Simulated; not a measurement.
# Atoms in PbI₂

PbI₂ (space group Fm3̄m, No. 225); a = 7.791 Å. This is the relaxed structure, by PBEsol.

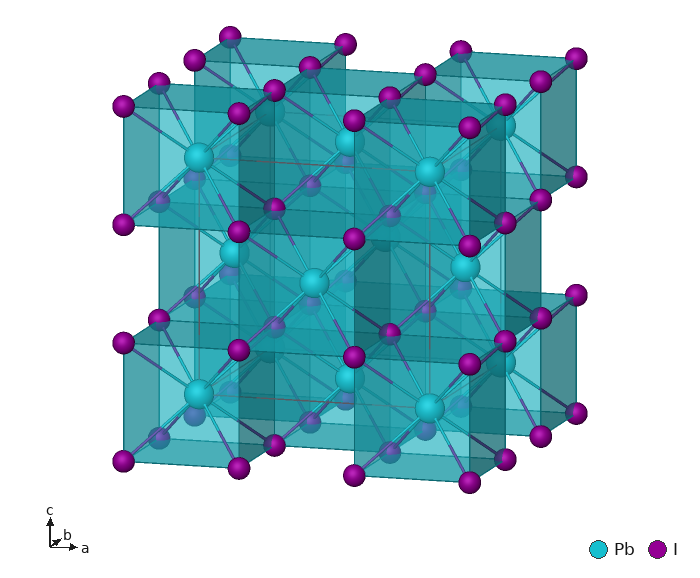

The Pb atoms sit inside the shaded polyhedra. Thin lines mark the conventional cell. Atoms beyond the cell are drawn where they complete the neighbours of those inside.

Each Pb has eight I neighbours, 3.37 Å away, at the corners of a regular cube. The PbI₈ cubes share edges with one another. Each I is bound to four Pb. The bonds link all atoms into one three-dimensional net.

With 4 formula units in a cell of 472.9 Å³ the density is 6.48 g/cm³. The structure was constructed for the calculation and doesn't come from an experiment.

The run (cell relaxation, PBEsol, PbI2, 3 atoms, k-mesh 6×6×6, cutoff 420 eV) took 2.5 s on 4 threads of Arm Neoverse V1, shared host.
